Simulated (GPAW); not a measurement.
**The basis that the transmission of a Si chain with one P atom in line needs**

Aim: T(E), conductance and thermopower of a Si chain with one P atom in line, and what cheaper settings cost in accuracy.

Main program and level: GPAW 26.7.0; GPAW LCAO, PAW setups; Landauer transmission from Green's functions with principal layers (ASE), zero bias.

**1. The starting structure**

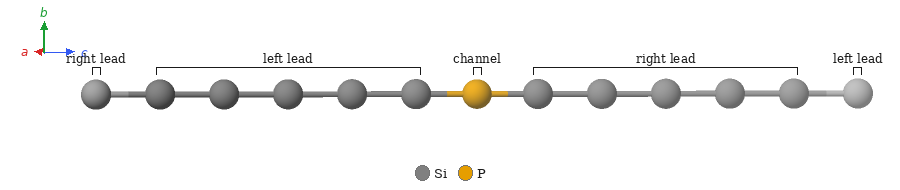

The starting structure, seen from the side, with the c axis across the page (silicon grey, phosphorus orange). Some periodic images of atoms are drawn too.

The cell holds 11 atoms: 10 Si and 1 P. Cell: a = 9.000 Å, b = 9.000 Å, c = 23.988 Å, α = 90.0°, β = 90.0°, γ = 90.0°. Regions: left lead, 5 atoms (5 Si); channel, 1 atom (1 P); right lead, 5 atoms (5 Si). Vacuum lies along a and b. The structure is stacked along c, and the current runs across the ab planes.

**2. Double-zeta polarised basis**

The script solves lead and junction separately, takes H and S in the orbital basis, and joins semi-infinite leads through their self-energies; the dzp basis is the working standard.

Input file run.py:

```python
import json
import numpy as np
from ase import Atoms
from ase.transport.calculators import TransportCalculator
from gpaw import GPAW, FermiDirac
from gpaw.lcao.tools import get_lcao_hamiltonian
from scipy.linalg import eigh

# The junction with lead layers at both ends, along the third cell vector
device = Atoms(
    ['Si', 'Si', 'Si', 'Si', 'Si', 'P', 'Si', 'Si', 'Si', 'Si', 'Si'],
    positions=[
        [4.50000, 4.50000, 1.10000],
        [4.50000, 4.50000, 3.30000],
        [4.50000, 4.50000, 5.50000],
        [4.50000, 4.50000, 7.70000],
        [4.50000, 4.50000, 9.90000],
        [4.50000, 4.50000, 11.99390],
        [4.50000, 4.50000, 14.08780],
        [4.50000, 4.50000, 16.28780],
        [4.50000, 4.50000, 18.48780],
        [4.50000, 4.50000, 20.68780],
        [4.50000, 4.50000, 22.88780]],
    cell=[[9.0, 0.0, 0.0], [0.0, 9.0, 0.0], [0.0, 0.0, 23.9878]],
    pbc=True)

# One principal layer of the lead: the first 3 atoms of the device
lead = Atoms(
    ['Si', 'Si', 'Si'],
    positions=[
        [4.50000, 4.50000, 1.10000],
        [4.50000, 4.50000, 3.30000],
        [4.50000, 4.50000, 5.50000]],
    cell=[[9.0, 0.0, 0.0], [0.0, 9.0, 0.0], [0.0, 0.0, 6.6]],
    pbc=True)

settings = dict(mode='lcao', basis='dzp', xc='PBE', h=0.2,
                occupations=FermiDirac(0.1), maxiter=250,
                mixer=dict(beta=0.1, nmaxold=8, weight=100.0),
                convergence=dict(density=0.0001))
energies = np.arange(-3, 3 + 1e-9, 0.075)
eta = 0.0001
n1, n2 = 1, 1
# k and -k transmit alike, so half of the mesh across the current serves
mesh = [(i, j) for i in range(n1) for j in range(n2) if (i, j) <= (-i % n1, -j % n2)]
weights = np.array([1 if (i, j) == (-i % n1, -j % n2) else 2 for i, j in mesh]) / (n1 * n2)


def ground_state(atoms, size, txt):
    atoms.calc = GPAW(kpts={'size': size, 'gamma': True}, symmetry={'tolerance': 1e-3}, txt=txt, **settings)
    atoms.get_potential_energy()
    return atoms.calc.get_fermi_level()


def blocks(atoms, fermi, points, nz, cells):
    """H - E_F S and S between cell 0 and the cells above it, at each point across the current."""
    kz = np.arange(nz) / nz
    calc = atoms.calc.fixed_density(kpts=[(*k, z) for k in points for z in kz], symmetry='off', txt=None)
    H, S = get_lcao_hamiltonian(calc)
    H = (H - fermi * S).reshape(len(H), len(points), nz, *S.shape[1:])
    S = S.reshape(H.shape[1:])
    phases = [np.exp(-2j * np.pi * kz * R) / nz for R in cells]
    return [(np.einsum('skzij,z->ksij', H, p), np.einsum('kzij,z->kij', S, p)) for p in phases]


def pair(a, b):
    return np.block([[a, b], [b.T.conj(), a]])


def count_channels(h, s, cells, nk=240):
    """Half the number of times that the lead's bands cross each energy, unfolded to its shortest repeat."""
    b = len(h) // cells
    bands = []
    for k in (np.arange(nk + 1) + 0.5) / nk:
        hk, sk = h[:b, :b].copy(), s[:b, :b].copy()
        for R in range(1, cells):
            phase, block = np.exp(2j * np.pi * k * R), slice(R * b, (R + 1) * b)
            hk += h[:b, block] * phase + (h[:b, block] * phase).T.conj()
            sk += s[:b, block] * phase + (s[:b, block] * phase).T.conj()
        bands.append(eigh(hk, sk, eigvals_only=True))
    below = np.array(bands)[:, :, None] < energies
    return (below[1:] != below[:-1]).sum((0, 1)) / 2


fermi_lead = ground_state(lead, (1, 1, 17), 'lead.txt')
fermi_device = ground_state(device, (1, 1, 3), 'device.txt')
T, channels, eigen, tail, misfit, shifts = [], [], [], 0.0, 0.0, []
for first in range(0, len(mesh), 918):
    points = [(i / n1, j / n2) for i, j in mesh[first:first + 918]]
    (H0k, S0k), (H1k, S1k), (H2k, _) = blocks(lead, fermi_lead, points, 5, range(3))
    [(Hk, Sk)] = blocks(device, fermi_device, points, 2, [0])
    tail = max(tail, abs(H2k).max())
    for H0, S0, H1, S1, H, S in zip(H0k, S0k, H1k, S1k, Hk, Sk):
        n = len(S0)
        # Shift the lead onto the potential of the device's first layer
        shift = ((H[:, 0, 0] - H0[:, 0, 0]) / S0[0, 0]).real.mean()
        shifts.append(shift)
        misfit = max(misfit, abs(H[:, :n, :n] - H0 - shift * S0).max())
        Tk, Ck, Ek = [], [], []
        for s in range(len(H)):
            t = s % len(H0)  # a lead without moments serves both spins
            h1, s1 = pair(H0[t] + shift * S0, H1[t] + shift * S1), pair(S0, S1)
            leads = dict(h1=h1, s1=s1, energies=energies, eta=eta, eta1=eta, eta2=eta)
            calc = TransportCalculator(h=H[s], s=S, eigenchannels=3, **leads)
            Tk.append(calc.get_transmission())
            Ek.append(np.sort(calc.eigenchannels_ne, axis=0)[::-1])
            Ck.append(count_channels(h1, s1, 6))
        T.append(Tk)
        channels.append(Ck)
        eigen.append(Ek)
T, channels = np.array(T), np.array(channels)
mean, open_channels = np.einsum('kse,k->se', T, weights), np.einsum('kse,k->se', channels, weights)

print(f'basis functions: device {len(S)}, principal layer {n}')
print(f'Fermi level: lead {fermi_lead:.4f} eV, device {fermi_device:.4f} eV; lead shifted by {np.mean(shifts):.4f} eV')
print(f'largest coupling past the next layer {tail:.2e} eV, largest misfit of the first layer {misfit:.3f} eV')
print('  E-E_F (eV)   ' + 'T (one spin)  channels')
for e, t, c in zip(energies, mean.T, open_channels.T):
    print(f'{e:10.3f}  ', *[f'{x:11.4e}' for x in t], *[f'{x:9.4f}' for x in c])

kT = 8.617333e-5 * 77
fine = np.linspace(energies[0], energies[-1], 4001)
both = np.exp(np.interp(fine, energies, np.log(np.maximum(mean.sum(0) * 2 / len(mean), 1e-30))))
fermi = lambda mu: 1 / (1 + np.exp(np.clip((fine - mu) / kT, -200, 200)))
slope = fermi(0) * (1 - fermi(0)) / kT
G = np.trapezoid(both * slope, fine) / 2
seebeck = -np.trapezoid(both * slope * fine, fine) / (2 * G * 77) * 1e6
print(f'conductance at 77 K: {G:.5g} G0 a cell; thermopower {seebeck:.4g} uV/K')
bias = [0.1, 0.2, 0.5, 1.0, 1.5, 2.0]
current = [38.74 * np.trapezoid(both * (fermi(V / 2) - fermi(-V / 2)), fine) for V in bias]
for V, I in zip(bias, current):
    print(f'current from the zero-bias T(E) at {V} V: {I:.5g} uA')
zero = abs(energies).argmin()
json.dump(dict(energies=energies.tolist(), T=mean.tolist(), channels=open_channels.tolist(), G=G, seebeck=seebeck,
               bias=bias, current=current, tail=tail, misfit=misfit, shift=np.mean(shifts), n_device=len(S), n_lead=n,
               fermi=[fermi_lead, fermi_device], energy=device.get_potential_energy(),
               moments=device.get_magnetic_moments().tolist(), mesh=mesh, weights=weights.tolist(),
               T_k=T[:, :, zero].tolist(), eigen=np.array(eigen[0]).tolist()), open('result.json', 'w'))
```

Run with:

```sh
$ OMP_NUM_THREADS=1 OPENBLAS_NUM_THREADS=1 python run.py
```

The log of the run:

```text
basis functions: device 143, principal layer 39
Fermi level: lead -3.9218 eV, device -3.8951 eV; lead shifted by -0.0280 eV
largest coupling past the next layer 5.06e-05 eV, largest misfit of the first layer 0.028 eV
  E-E_F (eV)   T (one spin)  [channel counts left out]
    -3.000    3.9422e-11
    -2.925    2.8729e-11
    -2.850    2.2156e-11
    -2.775    1.7935e-11
    -2.700    1.5145e-11
    -2.625    1.3279e-11
    -2.550    1.2049e-11
    -2.475    1.1289e-11
    -2.400    1.0907e-11
    -2.325    1.0865e-11
    -2.250    1.1165e-11
    -2.175    1.1854e-11
    -2.100    1.3033e-11
    -2.025    1.4888e-11
    -1.950    1.7961e-11
    -1.875    2.2205e-11
[...]
2.475    2.8637e+00
     2.550    2.8648e+00
     2.625    2.8659e+00
     2.700    2.8668e+00
     2.775    2.8678e+00
     2.850    2.8688e+00
     2.925    2.8700e+00
     3.000    2.8245e+00
conductance at 77 K: 2.8409 G0 a cell; thermopower -0.08125 uV/K
current from the zero-bias T(E) at 0.1 V: 22.007 uA
current from the zero-bias T(E) at 0.2 V: 43.995 uA
current from the zero-bias T(E) at 0.5 V: 109.64 uA
current from the zero-bias T(E) at 1.0 V: 216.73 uA
current from the zero-bias T(E) at 1.5 V: 318.51 uA
current from the zero-bias T(E) at 2.0 V: 408.8 uA
```

It took 60 s on 1 thread of Arm Neoverse N1, shared host; peak memory 0.8 GiB.

This step gave:

```
conductance                                    : 2.841 G₀
largest coupling past the next principal layer : 5.06e-5 eV
largest misfit of the first principal layer    : 0.02810 eV
shift that aligns the lead                     : -0.02803 eV
basis functions of the junction                : 143
basis functions of a principal layer           : 39
transmission at the Fermi level (one spin)     : 2.841
```

One spin. Transmission, zone mean against energy, zero at the Fermi level:

```
energy (eV)  transmission, zone mean
     -3.000                  3.9e-11
     -2.475                  1.1e-11
     -2.025                  1.5e-11
     -1.500                  2.0e-10
     -0.975                     1.36
     -0.525                     2.56
      0.000                     2.84
      0.525                     2.83
      0.975                     2.81
      1.500                     2.83
      2.025                     2.85
      2.475                     2.86
      3.000                     2.82
```

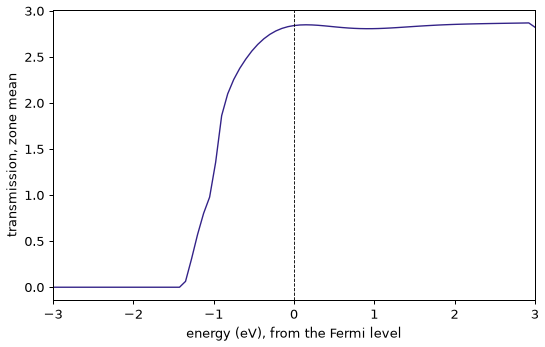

Transmission, zone mean, plotted against energy.

Not self-consistent under bias; the bias window is split evenly. The current through one cell, from the zero-bias transmission by bias:

```
bias (V)  current through one cell, from the zero-bias transmission (μA)
   0.100                                                            22.0
   0.200                                                            44.0
   0.500                                                             110
   1.000                                                             217
   1.500                                                             319
   2.000                                                             409
```

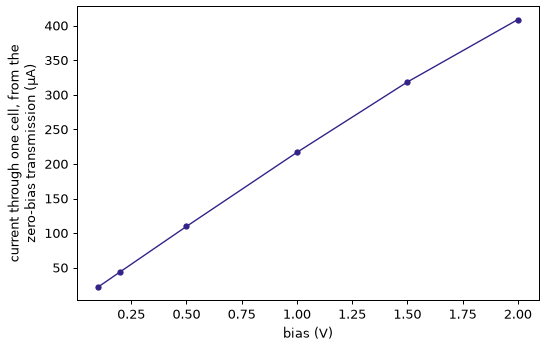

Current through one cell, from the zero-bias transmission against bias.

Transmission of the three most open eigenchannels against energy, zero at the Fermi level:

```
energy (eV)  channel 1  channel 2  channel 3
     -1.500    1.7e-10    1.5e-11    1.5e-11
     -0.975      0.556      0.556      0.244
     -0.525      0.950      0.807      0.807
      0.000      0.995      0.923      0.923
      0.525      0.999      0.913      0.913
      0.975      0.994      0.907      0.907
      1.500      0.984      0.924      0.924
      2.025      0.975      0.940      0.940
      2.475      0.968      0.948      0.948
      3.000      0.954      0.954      0.916
```

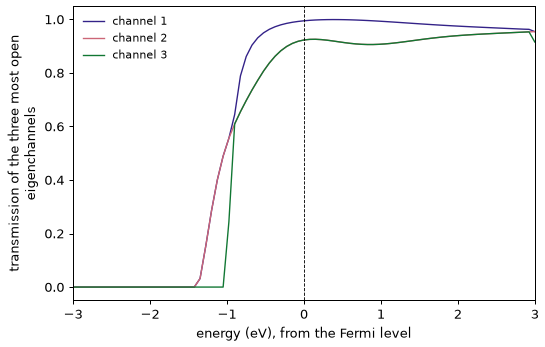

Transmission of the three most open eigenchannels, plotted against energy.

Couplings past the next layer reach 5.1e-5 eV, small enough to drop; the matrix elements of the cell's first layer differ from the bulk lead's by up to 0.028 eV. That layer keeps its own values in the calculation, and only beyond it is the lead taken as perfect. The Fermi levels of lead and junction count from different zeros of potential, one for each periodic cell; with both set to zero, the small remaining shift is what aligns them. By hand: G = 2.841 × 77.48 μS = 220 μS, a resistance of 4.54 kΩ; at 0.1 V a linear junction would pass 22.0 μA, and the integral over the bias window gives 22.0 μA.

**3. Single-zeta polarised basis**

One radial function a shell plus polarisation makes the matrices smaller; the question is what that costs.

Edit run.py of step 2 so:

```diff
@@ -36,3 +36,3 @@
 
-settings = dict(mode='lcao', basis='dzp', xc='PBE', h=0.2,
+settings = dict(mode='lcao', basis='szp(dzp)', xc='PBE', h=0.2,
                 occupations=FermiDirac(0.1), maxiter=250,
```

The log of the run:

```text
basis functions: device 99, principal layer 27
Fermi level: lead -4.6866 eV, device -4.6626 eV; lead shifted by -0.0143 eV
largest coupling past the next layer 5.09e-05 eV, largest misfit of the first layer 0.030 eV
  E-E_F (eV)   T (one spin)  [channel counts left out]
    -3.000    5.8323e-11
    -2.925    4.1870e-11
    -2.850    3.1971e-11
    -2.775    2.5762e-11
    -2.700    2.1786e-11
    -2.625    1.9261e-11
    -2.550    1.7757e-11
    -2.475    1.7042e-11
    -2.400    1.7013e-11
    -2.325    1.7664e-11
    -2.250    1.9086e-11
    -2.175    2.1488e-11
    -2.100    2.5262e-11
    -2.025    3.1107e-11
    -1.950    4.0294e-11
    -1.875    5.5228e-11
[...]
2.475    2.8554e+00
     2.550    2.8559e+00
     2.625    2.8562e+00
     2.700    2.8566e+00
     2.775    2.8570e+00
     2.850    2.8574e+00
     2.925    2.8584e+00
     3.000    2.8629e+00
conductance at 77 K: 2.8441 G0 a cell; thermopower -0.0867 uV/K
current from the zero-bias T(E) at 0.1 V: 22.03 uA
current from the zero-bias T(E) at 0.2 V: 44.04 uA
current from the zero-bias T(E) at 0.5 V: 109.72 uA
current from the zero-bias T(E) at 1.0 V: 216.69 uA
current from the zero-bias T(E) at 1.5 V: 318.32 uA
current from the zero-bias T(E) at 2.0 V: 411.23 uA
```

Elapsed: 52 s, on 1 thread; peak memory 0.79 GiB.

This step gave:

```yaml
conductance: 2.844 G₀
largest_coupling_past_the_next_principal_layer: 5.09e-5 eV
largest_misfit_of_the_first_principal_layer: 0.02970 eV
shift_that_aligns_the_lead: -0.01426 eV
basis_functions_of_the_junction: 99
basis_functions_of_a_principal_layer: 27
transmission_at_the_fermi_level_one_spin: 2.844
```

One spin. Table of transmission, zone mean by energy, zero at the Fermi level:

```
energy (eV)  transmission, zone mean
     -3.000                  5.8e-11
     -2.475                  1.7e-11
     -2.025                  3.1e-11
     -1.500                  9.8e-10
     -0.975                     1.73
     -0.525                     2.57
      0.000                     2.84
      0.525                     2.83
      0.975                     2.81
      1.500                     2.83
      2.025                     2.85
      2.475                     2.86
      3.000                     2.86
```

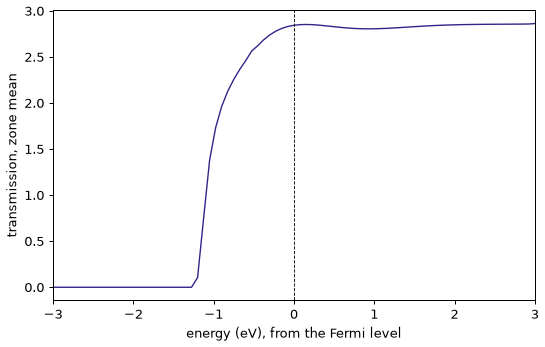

Transmission, zone mean, plotted against energy.

Not self-consistent under bias; the bias window is split evenly. The current through one cell, from the zero-bias transmission by bias:

```
bias (V)  current through one cell, from the zero-bias transmission (μA)
   0.100                                                            22.0
   0.200                                                            44.0
   0.500                                                             110
   1.000                                                             217
   1.500                                                             318
   2.000                                                             411
```

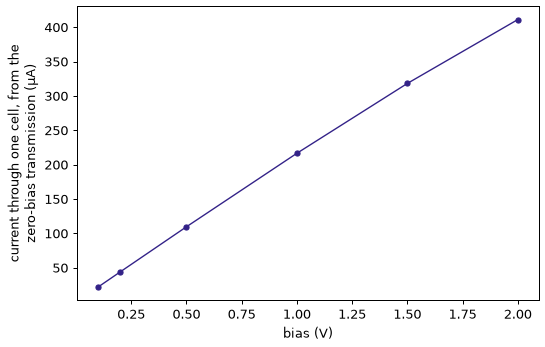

Current through one cell, from the zero-bias transmission, plotted against bias.

The transmission of the three most open eigenchannels by energy, zero at the Fermi level:

```
energy (eV)  channel 1  channel 2  channel 3
     -1.500    9.8e-10          0          0
     -0.975      0.825      0.454      0.454
     -0.525      0.982      0.792      0.792
      0.000      0.999      0.923      0.923
      0.525      0.994      0.916      0.916
      0.975      0.984      0.911      0.911
      1.500      0.971      0.929      0.929
      2.025      0.959      0.945      0.945
      2.475      0.952      0.952      0.951
      3.000      0.958      0.958      0.948
```

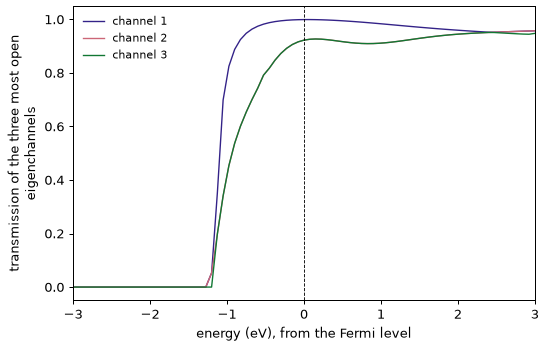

Transmission of the three most open eigenchannels, plotted against energy.

The conductance equals that of the dzp run to 0.2 %.

**4. GPAW, sz: basis = "sz(dzp)"**

One function for each valence shell of the setup, as for a first survey of a large system.

Edit run.py of step 3 so:

```diff
@@ -36,3 +36,3 @@
 
-settings = dict(mode='lcao', basis='szp(dzp)', xc='PBE', h=0.2,
+settings = dict(mode='lcao', basis='sz(dzp)', xc='PBE', h=0.2,
                 occupations=FermiDirac(0.1), maxiter=250,
```

The log of the run:

```text
basis functions: device 44, principal layer 12
Fermi level: lead -4.7919 eV, device -4.7620 eV; lead shifted by 0.0115 eV
largest coupling past the next layer 5.12e-05 eV, largest misfit of the first layer 0.038 eV
  E-E_F (eV)   T (one spin)  [channel counts left out]
    -3.000    9.1642e-12
    -2.925    8.4254e-12
    -2.850    8.0072e-12
[...]
2.925    2.8244e+00
     3.000    2.8210e+00
conductance at 77 K: 2.8731 G0 a cell; thermopower -0.09295 uV/K
current from the zero-bias T(E) at 0.1 V: 22.258 uA
current from the zero-bias T(E) at 0.2 V: 44.505 uA
current from the zero-bias T(E) at 0.5 V: 111.05 uA
current from the zero-bias T(E) at 1.0 V: 220.55 uA
current from the zero-bias T(E) at 1.5 V: 326.69 uA
current from the zero-bias T(E) at 2.0 V: 426.77 uA
```

Wall time 34 s (1 thread); peak memory 0.73 GiB.

Numbers from this step:

```yaml
conductance: 2.873 G₀
largest_coupling_past_the_next_principal_layer: 5.12e-5 eV
largest_misfit_of_the_first_principal_layer: 0.03774 eV
shift_that_aligns_the_lead: 0.01152 eV
basis_functions_of_the_junction: 44
basis_functions_of_a_principal_layer: 12
transmission_at_the_fermi_level_one_spin: 2.873
```

The conductance, 2.87 G₀, lies 1.1 % above that of the dzp run.

**5. LDA in the dzp basis: xc = "LDA"**

Back in the dzp basis, the functional changes from PBE to LDA, to set the spread between functionals beside that between bases.

Edit run.py of step 4 so:

```diff
@@ -36,3 +36,3 @@
 
-settings = dict(mode='lcao', basis='sz(dzp)', xc='PBE', h=0.2,
+settings = dict(mode='lcao', basis='dzp', xc='LDA', h=0.2,
                 occupations=FermiDirac(0.1), maxiter=250,
```

The log of the run:

```text
basis functions: device 143, principal layer 39
Fermi level: lead -4.0571 eV, device -4.0347 eV; lead shifted by -0.0236 eV
largest coupling past the next layer 5.19e-05 eV, largest misfit of the first layer 0.028 eV
  E-E_F (eV)   T (one spin)  channels
    -3.000    4.3259e-11    0.0000
    -2.925    3.1450e-11    0.0000
    -2.850    2.4223e-11    0.0000
[...]
2.925    2.8741e+00    3.0000
     3.000    2.8711e+00    3.0000
conductance at 77 K: 2.846 G0 a cell; thermopower -0.0832 uV/K
current from the zero-bias T(E) at 0.1 V: 22.046 uA
current from the zero-bias T(E) at 0.2 V: 44.072 uA
current from the zero-bias T(E) at 0.5 V: 109.83 uA
current from the zero-bias T(E) at 1.0 V: 217.12 uA
current from the zero-bias T(E) at 1.5 V: 319.23 uA
current from the zero-bias T(E) at 2.0 V: 411.42 uA
```

Wall time 52 s (1 thread); peak memory 0.79 GiB.

This step gave:

```
conductance                                             : 2.846 G₀
largest coupling past the next principal layer          : 5.19e-5 eV
largest misfit of the first principal layer             : 0.02819 eV
shift that aligns the lead                              : -0.02358 eV
basis functions of the junction                         : 143
basis functions of a principal layer                    : 39
transmission at the Fermi level (one spin)              : 2.846
open channels of the lead at the Fermi level (one spin) : 3
```

One spin. Table of transmission, zone mean by energy, zero at the Fermi level:

```
energy (eV)  transmission, zone mean
     -3.000                  4.3e-11
     -2.475                  1.2e-11
     -2.025                  1.7e-11
     -1.500                  2.5e-10
     -0.975                     1.60
     -0.525                     2.57
      0.000                     2.85
      0.525                     2.83
      0.975                     2.81
      1.500                     2.84
      2.025                     2.86
      2.475                     2.87
      3.000                     2.87
```

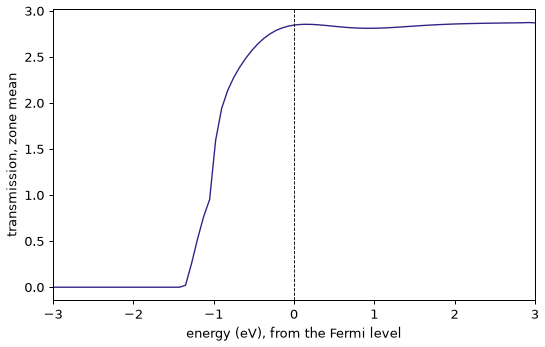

Transmission, zone mean, plotted against energy.

The conductance equals that of the dzp run to 0.2 %.

**6. The ladder**

Times are for 1 thread of Arm Neoverse N1, shared host. The runs compared:

```
no.      run  conductance (G₀)  time  memory (GiB)
  1      dzp             2.841  60 s           0.8
  2      szp             2.844  52 s          0.79
  3       sz             2.873  34 s          0.73
  4  dzp LDA             2.846  52 s          0.79
```

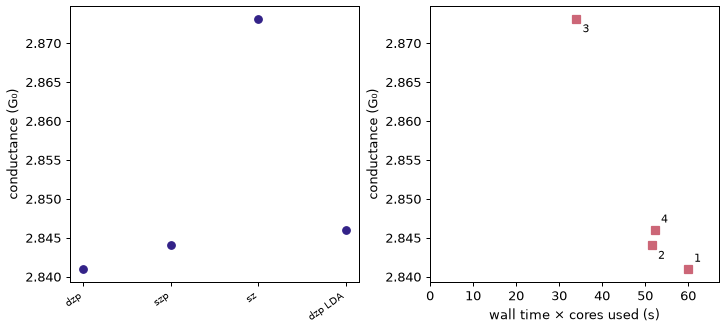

The series as plots; the last panel sets the first result against cost, with the runs numbered as in the table.

[end of part 1 of 2]

[Logs are printed without paths, hosts, clocks, repeated set-up lines and the standing remarks that a program may print on its own settings, such as how far it seeks lower states.]

[Hosts, paths, dates, database ids (printed as entryN), source tags and the programs' standing remarks are cut or masked in the printed files.]
